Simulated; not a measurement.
# CHPSi (singlet): trial inputs and their diagnosis at a displaced geometry (v1)

2 inputs are run for CHPSi (singlet) as typed; the log has to tell whether the result can be used and what must change.

Computed with an electronic-structure code, Gaussian basis. Level: the settings change from run to run.

19 further runs of the same task are left out: 8 that didn't finish, 11 set aside as unsound or not needed. Runs told in other sessions of the task aren't counted.

### 1 The system

The geometry is a PBE0/def2-TZVP stationary point (not a proven minimum) with its atoms shifted at random (size 0.040 Å).

4 atoms, charge 0, spin multiplicity 1.

Atoms are counted from 1 here; the program's logs count them from 0.

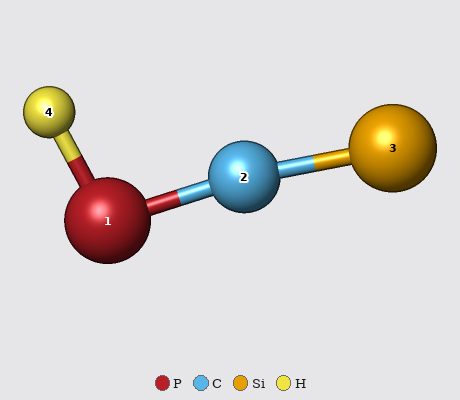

The structure; phosphorus red, carbon blue, silicon amber, hydrogen yellow; atoms are numbered from 1 in the order of the file.

### 2 Attempt 1

in.yaml

```yaml
crystal:
  periodic: [false, false, false]
  atoms:
    - {symbol: P, position_ang: [-0.017448, -0.105664, 1.582621]}
    - {symbol: C, position_ang: [-0.018281, 0.065186, -0.056357]}
    - {symbol: Si, position_ang: [0.029683, 0.043724, -1.792376]}
    - {symbol: H, position_ang: [-0.073094, 1.251949, 1.981194]}
basis:
  gaussian: {orbitals: cc-pVDZ}
magnetization: {spin_polarized: false}
correlation: {method: ccsd(t), electrons: outside_noble_gas}
accuracy: high
output: {forces: true}
```

Run with:

```bash
$ dft run in.yaml --threads 1 --pin off --events-out ev --progress --plain --max-ram 2393MiB
```

What it wrote:

```text
Error: YAML parse error: error: line 11 column 23: unknown variant `ccsd(t)`, expected one of mp2, rpa, ccsd, ccsd_t, bccd, bccd_t, ccsdt, ccsdt_q, ccsdt_q_b, ccsdtq, fci, sc_nevpt2, fic_nevpt4_sd, fic_mrcisd_q, fic_mrcisd_q_relaxed
  --> <input>:11:23
   |
 9 |   gaussian: {orbitals: cc-pVDZ}
10 | magnetization: {spin_polarized: false}
11 | correlation: {method: ccsd(t), electrons: outside_noble_gas}
   |                       ^ unknown variant `ccsd(t)`, expected one of mp2, rpa, ccsd, ccsd_t, bccd, bccd_t, ccsdt, ccsdt_q, ccsdt_q_b, ccsdtq, fci, sc_nevpt2, fic_nevpt4_sd, fic_mrcisd_q, fic_mrcisd_q_relaxed
12 | accuracy: high
13 | output: {forces: true}
   |
```

Run time: 0.03 s. Hardware: 1 thread of Arm Neoverse V1, shared host.

Diagnosis: The run was refused. The method's name isn't one that the program knows. Fix: name one from the list in the message.

### 3 Attempt 2

in.yaml

```yaml
crystal:
  periodic: [false, false, false]
  atoms:
    - {symbol: P, position_ang: [-0.017448, -0.105664, 1.582621]}
    - {symbol: C, position_ang: [-0.018281, 0.065186, -0.056357]}
    - {symbol: Si, position_ang: [0.029683, 0.043724, -1.792376]}
    - {symbol: H, position_ang: [-0.073094, 1.251949, 1.981194]}
basis:
  gaussian: {orbitals: "6-31++G**", point_charges: [{charge: -1.00, position_ang: [3.455, -0.847, 0.048]}]}
magnetization: {spin_polarized: false}
hamiltonian: {pseudopotentials: {relativity: scalar}}
correlation: {method: qcisd_t, electrons: outside_noble_gas}
scf: {lower_state_search: full}
```

Same command.

What it wrote:

```text
Error: YAML parse error: error: line 12 column 23: unknown variant `qcisd_t`, expected one of mp2, rpa, ccsd, ccsd_t, bccd, bccd_t, ccsdt, ccsdt_q, ccsdt_q_b, ccsdtq, fci, sc_nevpt2, fic_nevpt4_sd, fic_mrcisd_q, fic_mrcisd_q_relaxed
  --> <input>:12:23
   |
10 | magnetization: {spin_polarized: false}
11 | hamiltonian: {pseudopotentials: {relativity: scalar}}
12 | correlation: {method: qcisd_t, electrons: outside_noble_gas}
   |                       ^ unknown variant `qcisd_t`, expected one of mp2, rpa, ccsd, ccsd_t, bccd, bccd_t, ccsdt, ccsdt_q, ccsdt_q_b, ccsdtq, fci, sc_nevpt2, fic_nevpt4_sd, fic_mrcisd_q, fic_mrcisd_q_relaxed
13 | scf: {lower_state_search: full}
   |
```

Run time: 0.03 s. Hardware: 1 thread of Arm Neoverse V1, shared host.

What is wrong: The run was refused. The method's name isn't one that the program knows. Cure: name one from the list in the message.

### 4 Summary

| attempt | level | ended | cause | time |
| --- | --- | --- | --- | --- |
| 1 | 'ccsd(t)'/cc-pVDZ | refused | the method's name isn't one that the program knows | 0.03 s |
| 2 | 'qcisd_t'/6-31++G** | refused | the method's name isn't one that the program knows | 0.03 s |

2 refused.
